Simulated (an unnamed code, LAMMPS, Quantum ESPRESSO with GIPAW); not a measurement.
# A simulated 11B 3Q-MAS spectrum of B10O15

The model is a borate glass of 25 atoms, B10O15, relaxed by DFT; shifts by GIPAW (PBE, against BF3·OEt2), field gradients by PAW. The triple-quantum MAS spectrum is simulated at 11.7 T (159.9 MHz, spin 3/2), sheared, with both axes in ppm so that δ_F1 = δ_iso − (10/17) δ_QIS and the centre of gravity δ_F2 = δ_iso + δ_QIS.

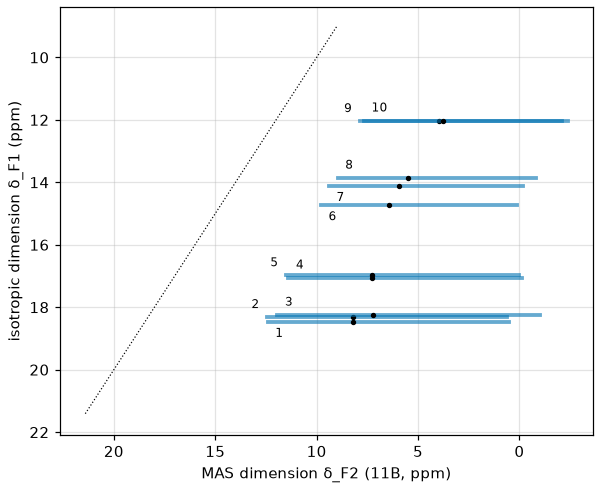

Each bar is the ridge of one atom, or of like atoms, drawn over its width; the dot is its centre of gravity, and the dotted line is δ_F1 = δ_F2.

```
ridge  atoms  δ_F1 (ppm)  δ_F2 (ppm)
    1      1       18.46        8.23
    2      1       18.32        8.21
    3      1       18.24        7.23
    4      1       17.05        7.25
    5      1       16.98        7.27
    6      1       14.72        6.42
    7      1       14.10        5.94
    8      1       13.85        5.49
    9      1       12.04        3.96
   10      1       12.02        3.77
```

Q: What are the isotropic shift and the quadrupolar product behind each ridge?

δ_iso = (17 δ_F1 + 10 δ_F2) / 27 and δ_QIS = (17/27)(δ_F2 − δ_F1) = −25000 (P_Q/ν0)² ppm, with P_Q = |C_Q| (1 + η²/3)^½.

```csv
ridge,δ_iso (ppm),P_Q (MHz),surroundings in the model,mean bond (Å),bridge angle (°)
1,14.7,2.57,B[3],1.376,134
2,14.6,2.55,B[3],1.374,133
3,14.2,2.66,B[3],1.374,135
4,13.4,2.51,B[3],1.372,132
5,13.4,2.50,B[3],1.375,135
6,11.6,2.31,B[3],1.372,134
7,11.1,2.29,B[3],1.370,138
8,10.8,2.32,B[3],1.371,140
9,9.0,2.28,B[3],1.372,144
10,9.0,2.30,B[3],1.368,145
```

The last columns come from the model and can't be read from the spectrum alone. Over the 10 sites of class B[3], δ_iso falls with the mean bridging angle, by 0.43 ppm for each degree (correlation -0.90). A cell this small, quenched at 20 K/ps, samples local units but gives no reliable shares of them. Strain and the lack of motion tend to raise the couplings of tetrahedral and modifier sites above measured ones. The k mesh (2×2×2, shifted) is coarse and was not converged for this cell. The reference line of 11B has a scatter of 0.19 ppm.

Measured cost of this study's runs, whether or not they are used above (PBE, B2O3, 25 atoms, k-mesh 2×2×2), on shared hosts:

| program | run | cutoff | hardware | wall time |
| --- | --- | --- | --- | --- |
| unnamed code | SCF and fields at the nuclei | 420 eV | 4 threads of Arm Neoverse V2 | 4.8 s |

Each time is that of one step. Some steps read the files of earlier runs, which need not all be listed here.

[Logs are printed without paths, hosts, clocks, repeated set-up lines and the standing remarks that a program may print on its own settings, such as how far it seeks lower states.]

[Hosts, paths, dates, database ids (printed as entryN), source tags and the programs' standing remarks are cut or masked in the printed files.]

[Where a shifted k mesh is named, it is that of the shielding runs; field gradients and relaxations by the unnamed code can have run on the unshifted mesh.]

[This study's Quantum ESPRESSO runs used a patched development version (8.0dev).]
